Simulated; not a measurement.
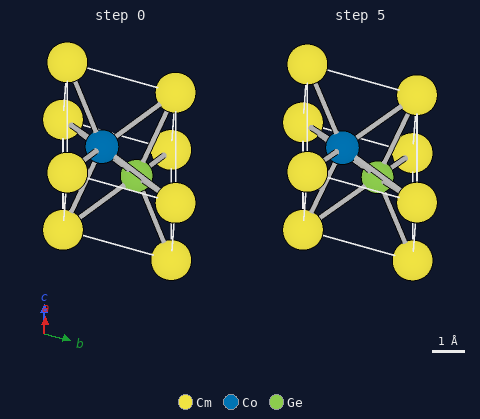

The structure of crystalline CmCoGe (built on the BaPtSb type) (coarse preliminary run) before (left) and after (right) a relaxation, at one scale.

A ball-and-stick model of the cell of the calculation, seen from a free direction.

Case: volume 18.359 Å^3/atom.

Computed with DFT PBEsol, scalar-relativistic, plane waves, PAW.

Input file:
```yaml
crystal:
  lattice:
    - [4.0367099601, 0.0, 0.0]
    - [-2.01835498, 3.4958933731, 0.0]
    - [0.0, 0.0, 3.9028680029]
  atoms:
    - { symbol: Cm, position: [0.0, 0.0, 0.0], spin: 7.31 }
    - { symbol: Co, position: [0.6666666667, 0.3333333333, 0.5], spin: -0.1 }
    - { symbol: Ge, position: [0.3333333333, 0.6666666667, 0.5] }
basis:
  ecutwfc: 420
  ecutrho_ratio: 4
kpoints:
  mp_grid: { grid: [6, 6, 4] }
hamiltonian:
  xc: pbesol
scf:
  occupations: { method: gaussian, width: 0.05 }
output:
  forces: true
  stress: true
  eigenvalues: true
  populations: true
magnetization:
  spin_polarized: true
relax:
  f_tol: 0.04
  max_steps: 40
  cell: { stress_tol: 0.4, fix: [volume] }
```

> Describe what moved and what it gained.

After 3 accepted moves (5 points after the start) the energy has fallen by 7.9 meV per cell of the calculation. All forces vanish by symmetry, so only the cell relaxes. The pressure goes from −0.48 to −1.49 GPa. The line search rejected the trial step at point 3 of the run. The SCF was repeated once at an unchanged geometry on a basis and grid sized afresh for the cell, which shifted the energy by 0.1 meV per cell of the calculation at most. No atom moves by more than 0.005 Å relative to the cell. The drawn cell changes at constant volume: a = b 4.037 → 4.089 Å (+1.3 %), c 3.903 → 3.804 Å (−2.5 %). Near-neighbour distances that change, for instance: Co2–Ge3 2.331 → 2.361 Å, Cm1–Co2 3.040 → 3.032 Å, Cm1–Ge3 3.040 → 3.032 Å. The space group stays P-6m2 (No. 187). The run may lie on a higher electronic state than the lowest, so the end point isn't shown to be the ground-state structure. The run took about 100 core-seconds on a shared host.

Limits of the set-up: the k-point mesh is coarse for a cell with partly filled bands.
